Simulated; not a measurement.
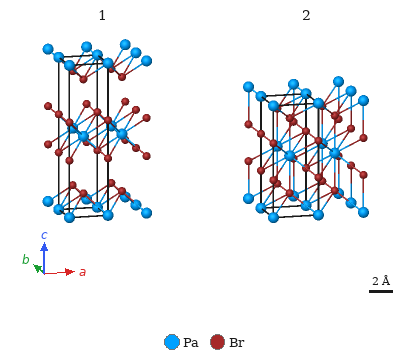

Two geometries of crystalline PaBr2 (built on the MoSi2 type) (coarse preliminary run), drawn at one scale. One is the start of a relaxation, the other its converged end. Style: ball-and-stick. Shown: the conventional cell (2 times the calculation's cell), repeated 2 × 2 × 1 with one cell outlined, slightly off an axis. Lengths and directions refer to the drawn axes.

Theory: DFT LDA, scalar-relativistic, plane waves, PAW. (plane-wave cutoff 420 eV; k-point mesh 6 × 6 × 6; occupations gaussian; smearing width 0.05 eV; collinear spin; cell relaxed at fixed volume; force threshold 0.04 eV/Å; at most 40 steps)

Q: Which geometry has the lower energy?

A: Structure 1 is the relaxed one. The energy falls by 413 meV per atom in 9 accepted moves (11 points after the start). Largest force component: 0.57 eV/Å at the start, 0.0068 eV/Å at the end. Pressure: −9.96 GPa at the start and −1.46 GPa at the end. The SCF was repeated twice at an unchanged geometry on a basis and grid sized afresh for the cell, which shifted the energy by 24.9 meV per atom at most. The largest moves relative to the cell, 0.53 Å, are those of Br atoms. Pa stays in place. The drawn cell changes at constant volume: a = b 4.075 → 3.492 Å (−14.3 %), c 9.974 → 13.582 Å (+36.2 %). Among the contacts that change: Br–Pa 3.344 → 5.086 Å, Br–Br 3.346 → 4.186 Å, Pa–Pa 4.075 → 3.492 Å, Br–Pa 3.317 → 3.001 Å. Bonds break: Br–Pa (3.34 → 5.09 Å). Bond angles that change, for instance: Pa–Br–Pa 120.6° → 110.7°, Pa–Br–Pa 75.8° → 71.2°. The space group stays I4/mmm (No. 139).

Run time: the LDA fixed-volume relaxation behind this (3 atoms in its input) took 46 s on 4 threads (processor not recorded). The program was a development build.
